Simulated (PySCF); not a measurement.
# C3H11AsBN: runs on many settings

Aim: see how C3H11AsBN (`CNB(C)[AsH]C`) answers to the choice of functional, basis, grid and SCF options.

Computed with PySCF 2.14.0, with density-fitted response routines of our own, on a single molecule in the gas phase. Atoms count from 0, in the outputs and in this text.

### 1 The starting structure

17 atoms, charge 0, multiplicity 1; geometry from: GFN2-xTB.

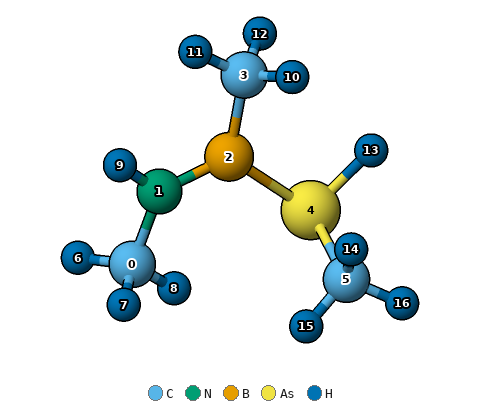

As it starts; carbon blue, nitrogen teal, boron amber, arsenic yellow, hydrogen blue, atoms numbered.

### 2 Nuclear shieldings: PBE0/pcSseg-1

The job: settings as JSON, then the geometry in Å.

```
{"job": {"kind": "nmr", "xc": "PBE0", "basis": "pcSseg-1"}, "charge": 0, "multiplicity": 1}
C     -1.335082    -1.758160    -0.460096
N     -1.379064    -0.393154     0.010257
B     -0.454085     0.613630    -0.191972
C     -0.758351     2.047303     0.418766
As     1.265830     0.251825    -1.242394
C      2.217947    -0.630189     0.267462
H     -2.237155    -2.002695    -1.027838
H     -1.255642    -2.461075     0.375521
H     -0.468923    -1.888942    -1.111532
H     -2.215020    -0.210792     0.551344
H      0.003650     2.327548     1.147516
H     -1.725604     2.119558     0.917044
H     -0.730331     2.813360    -0.357359
H      1.858164     1.611580    -0.957392
H      2.060309    -0.104600     1.207031
H      1.858094    -1.653053     0.378737
H      3.288266    -0.670114     0.064996
```

Method: GIAO PBE0/pcSseg-1 NMR shielding, non-relativistic, gas phase.

Started as:

```bash
$ OMP_NUM_THREADS=1 python probes_run.py task.json out
```

The driver reads the jobs from task.json and runs them one after another.

The program printed:

```text
coarse grid: 60368 points
cycle   1  E = -2435.6154490473  dE = -4.735e-01  |g| = 7.986e-01  |ddm| = 3.606e+00
cycle   2  E = -2435.6051810628  dE =  1.027e-02  |g| = 6.831e-01  |ddm| = 8.976e-01
cycle   3  E = -2435.6787406005  dE = -7.356e-02  |g| = 1.303e-01  |ddm| = 5.899e-01
cycle   4  E = -2435.6827060552  dE = -3.965e-03  |g| = 3.588e-02  |ddm| = 1.605e-01
cycle   5  E = -2435.6830037340  dE = -2.977e-04  |g| = 1.003e-02  |ddm| = 3.341e-02
cycle   6  E = -2435.6830276776  dE = -2.394e-05  |g| = 1.872e-03  |ddm| = 9.548e-03
cycle   7  E = -2435.6830284934  dE = -8.157e-07  |g| = 7.549e-04  |ddm| = 2.233e-03
final grid: 127992 points
cycle   8  E = -2435.6830610321  dE =  8.142e-09  |g| = 1.030e-03  |ddm| = 2.450e-03
cycle   9  E = -2435.6830607717  dE =  2.604e-07  |g| = 1.482e-03  |ddm| = 1.813e-03
cycle  10  E = -2435.6830612822  dE = -5.105e-07  |g| = 1.238e-04  |ddm| = 1.054e-03
cycle  11  E = -2435.6830612854  dE = -3.257e-09  |g| = 1.034e-05  |ddm| = 7.890e-05
cycle  12  E = -2435.6830612855  dE = -2.638e-11  |g| = 5.683e-06  |ddm| = 1.513e-05
converged SCF energy = -2435.6830612855

GIAO shielding tensors (ppm)
atom      isotropic    diamagn.    paramagn.     s11        s22        s33       span
  0 C      149.599     245.546     -95.947    130.754    134.347    183.697     52.943
  1 N      135.657     321.110    -185.453     34.326    180.942    191.703    157.377
  2 B       51.522     192.505    -140.983     17.227     29.605    107.732     90.505
  3 C      174.065     252.784     -78.719    160.016    167.830    194.349     34.334
  4 As    1735.505    2878.024   -1142.519   1632.237   1721.491   1852.787    220.549
  5 C      187.314     248.328     -61.015    177.286    191.083    193.572     16.286
  6 H       28.699      27.696       1.003     24.126     26.299     35.672     11.546
  7 H       28.695      29.254      -0.560     24.853     26.124     35.108     10.255
  8 H       28.347      30.540      -2.194     23.218     30.034     31.788      8.570
  9 H       27.138      32.829      -5.691     20.196     27.543     33.675     13.479
 10 H       30.819      31.714      -0.895     26.600     30.099     35.759      9.159
 11 H       31.552      31.439       0.113     27.084     29.549     38.023     10.939
 12 H       30.892      30.547       0.344     26.601     29.904     36.170      9.570
 13 H       29.185      31.823      -2.638     22.594     25.037     39.923     17.329
 14 H       30.474      31.325      -0.851     24.022     28.912     38.489     14.467
 15 H       31.040      30.986       0.054     25.246     29.305     38.569     13.323
 16 H       30.810      28.733       2.077     24.786     27.450     40.194     15.408
```

Run time: 30 s. Hardware: 1 thread of Arm Neoverse V2, shared host; peak memory 0.82 GiB.

The references, computed at this level on geometries of the same kind, shield at (ppm): 1H TMS 31.72, 13C TMS 186.9, 15N NH3 267.7, 11B BF3·OEt2 100.1, 75As AsH3 1989. Their shielding less the atom's gives the shift. The references are single molecules in the gas phase, so shifts against H2O, NH3, PH3, H3PO4 or CFCl3 are not on the usual liquid scales and can be off by tens of ppm. Shifts against hydride references such as AlH4− lie on their own scale. Atoms listed in one row are averaged.

| atoms | environment | σ (ppm) | δ (ppm) |
| --- | --- | --- | --- |
| C0 | methyl carbon bonded to N | 149.6 | 37.3 |
| C3 | methyl carbon bonded to B | 174.1 | 12.9 |
| C5 | methyl carbon bonded to As | 187.3 | -0.4 |
| H9 | hydrogen on a nitrogen bonded to C, B | 27.14 | 4.58 |
| H6, H7, H8 | hydrogen on a methyl carbon bonded to N | 28.58 | 3.14 |
| H13 | hydrogen on an arsenic bonded to C, B | 29.18 | 2.53 |
| H14, H15, H16 | hydrogen on a methyl carbon bonded to As | 30.77 | 0.94 |
| H10, H11, H12 | hydrogen on a methyl carbon bonded to B | 31.09 | 0.63 |
| N1 | nitrogen bonded to C, B, H | 135.7 | 132.1 |
| B2 | boron bonded to C, As, N | 51.5 | 48.5 |
| As4 | arsenic bonded to C, B, H | 1736 | 253 |

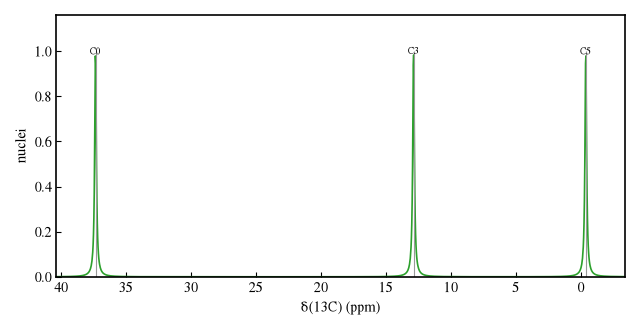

13C lines at the computed shifts, without couplings. Lines are broadened to a width of 0.15 ppm (Lorentzian).

The run also stored atomic charges by several schemes (e):

| atoms | Mulliken | IAO | Hirshfeld | ESP fit |
| --- | --- | --- | --- | --- |
| C0 | -0.11 | -0.30 | -0.06 | -0.19 |
| N1 | -0.50 | -0.35 | -0.16 | -0.57 |
| B2 | 0.42 | 0.08 | 0.11 | 0.68 |
| C3 | -0.50 | -0.56 | -0.20 | -0.92 |
| As4 | -0.25 | 0.18 | 0.06 | -0.39 |
| C5 | -0.42 | -0.59 | -0.17 | -0.11 |

ESP fit charges:

C0 -0.19; N1 -0.57; B2 0.68; C3 -0.92; As4 -0.39; C5 -0.11; H6 0.10; H7 0.11; H8 0.12; H9 0.33; H10 0.21; H11 0.17; H12 0.21; H13 0.09; H14 0.02; H15 0.06; H16 0.08

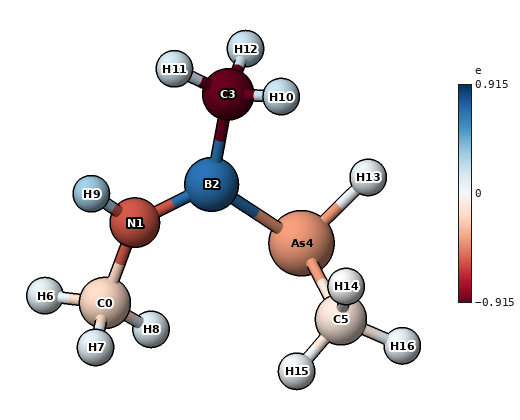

ESP fit charges, as colours on the atoms.

Mayer bond orders: C0–N1 0.97, N1–B2 1.35, B2–C3 1.03, B2–As4 0.91, As4–C5 1.01.

Orbitals, density, ELF and potential are computed afterwards from the orbital file.

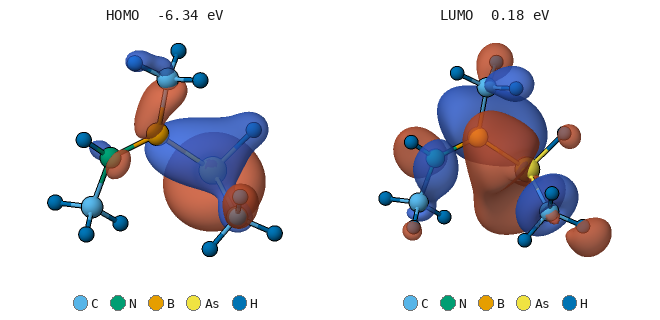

Frontier orbitals at PBE0/pcSseg-1; each surface holds 70 % of the orbital's density, blue and red mark the sign.

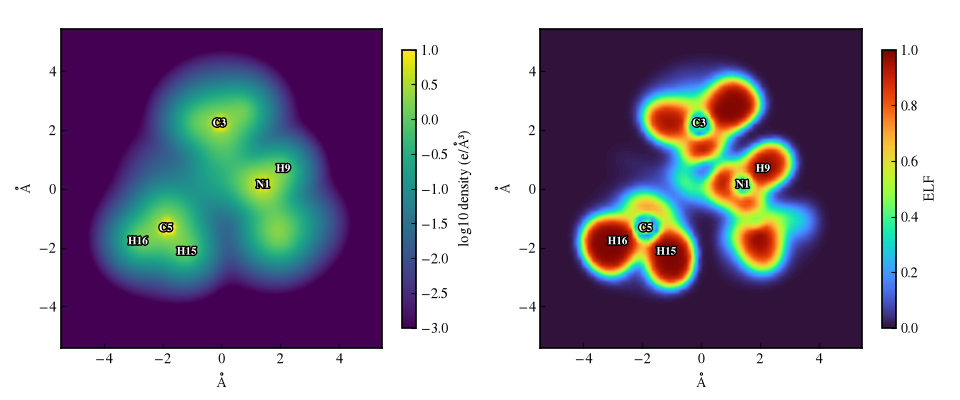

Density (left) and ELF (right) in a plane through or near 6 of the atoms.

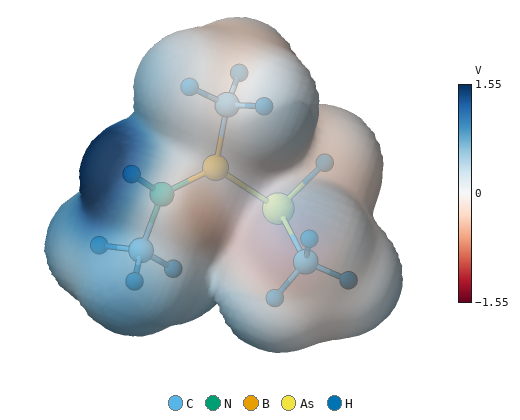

The potential that a unit positive charge feels on the 0.002 e/bohr³ surface, from -1.14 V near As4 to 1.55 V near H9.

### 3 Excited states and response: PBE0/def2-SVPD

Settings changed since step 2:

```diff
@@ -1,2 +1,2 @@
-{"job": {"kind": "nmr", "xc": "PBE0", "basis": "pcSseg-1"}, "charge": 0, "multiplicity": 1}
+{"job": {"kind": "uv", "xc": "PBE0", "basis": "def2-SVPD", "nstates": 6, "ntriplets": 2}, "charge": 0, "multiplicity": 1}
 C     -1.335082    -1.758160    -0.460096
```

Level: TDDFT PBE0/def2-SVPD, vertical, gas phase, core orbitals frozen in the response.

The program printed:

```text
coarse grid: 60368 points
cycle   1  E = -2435.4832714919  dE = -4.233e-01  |g| = 4.601e-01  |ddm| = 6.361e+00
cycle   2  E = -2435.4734503980  dE =  9.821e-03  |g| = 4.992e-01  |ddm| = 1.381e+00
cycle   3  E = -2435.5365488355  dE = -6.310e-02  |g| = 5.733e-02  |ddm| = 6.554e-01
cycle   4  E = -2435.5374088040  dE = -8.600e-04  |g| = 2.313e-02  |ddm| = 1.273e-01
cycle   5  E = -2435.5375319331  dE = -1.231e-04  |g| = 7.547e-03  |ddm| = 3.881e-02
cycle   6  E = -2435.5375447835  dE = -1.285e-05  |g| = 1.966e-03  |ddm| = 1.136e-02
cycle   7  E = -2435.5375457550  dE = -9.715e-07  |g| = 4.028e-04  |ddm| = 3.660e-03
final grid: 127992 points
cycle   8  E = -2435.5375978115  dE = -1.965e-07  |g| = 5.337e-04  |ddm| = 1.706e-02
cycle   9  E = -2435.5375977500  dE =  6.151e-08  |g| = 7.435e-04  |ddm| = 2.048e-03
cycle  10  E = -2435.5375978734  dE = -1.234e-07  |g| = 7.459e-05  |ddm| = 8.344e-04
cycle  11  E = -2435.5375978745  dE = -1.030e-09  |g| = 1.073e-05  |ddm| = 1.045e-04
cycle  12  E = -2435.5375978745  dE = -1.910e-11  |g| = 5.845e-06  |ddm| = 5.469e-05
converged SCF energy = -2435.5375978745

Static polarisability (au): isotropic 93.695, principal 81.603 96.690 102.793

Singlet excitations
state   eV       nm        f      main configurations
  1   5.0632    244.9   0.02292   H->L 0.96
  2   5.6400    219.8   0.01843   H->L+1 0.95
  3   6.3317    195.8   0.06328   H->L+2 0.88
  4   6.6028    187.8   0.02797   H->L+3 0.71, H->L+4 0.22
  5   6.7353    184.1   0.01502   H-1->L 0.62, H-1->L+1 0.14, H->L+4 0.11
  6   6.7714    183.1   0.07261   H->L+4 0.56, H->L+3 0.14, H-1->L 0.11

Triplet excitations (Tamm-Dancoff, eV): 4.4719 5.2219
```

Run time: 45 s. Hardware: 1 thread of Arm Neoverse V2, shared host; peak memory 0.87 GiB.

Frontier orbitals and where they lie:

| orbital | eV | atoms |
| --- | --- | --- |
| HOMO−3 | -9.12 | As4 34 %, C5 23 %, H13 23 % |
| HOMO−2 | -8.31 | As4 31 %, B2 18 %, C5 13 % |
| HOMO−1 | -7.77 | N1 45 %, B2 13 %, C0 11 % |
| HOMO | -6.33 | As4 58 %, B2 12 %, C5 9 % |
| LUMO | 0.01 | B2 22 %, As4 21 %, C5 16 % |
| LUMO+1 | 0.30 | B2 34 %, C0 10 %, H9 10 % |
| LUMO+2 | 1.07 | As4 23 %, B2 16 %, H13 9 % |

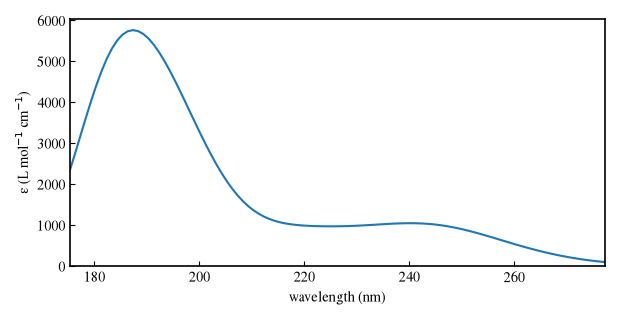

Absorption spectrum: each of the 6 states is a Gaussian band of 0.4 eV half-width at 1/e. Beyond the last state computed it falls off for lack of states.

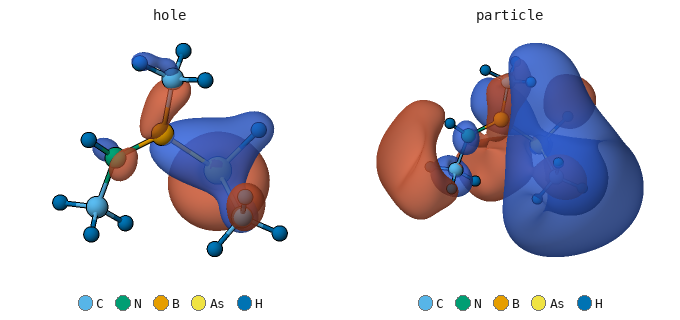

Leading natural transition orbitals of singlet state 6: the electron leaves the hole (left) for the particle orbital (right).

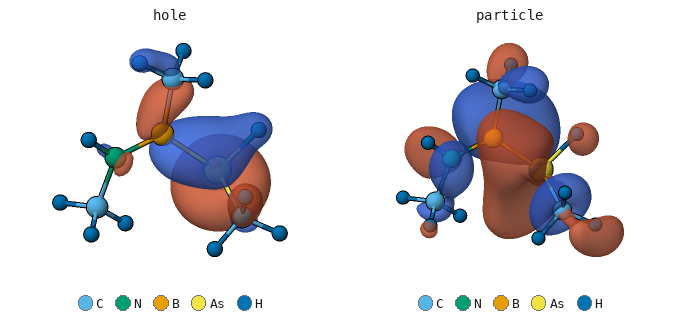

Leading natural transition orbitals of singlet state 1: the electron leaves the hole (left) for the particle orbital (right).

Further results of this job:

| property | computed |
| --- | --- |
| dipole moment (D) | 2.45 |
| polarisability (Å³) | 13.88 |
| HOMO–LUMO gap (eV) | 6.34 |
| −ε(HOMO) (eV) | 6.33 |

(Continued in part 2 of 3.)
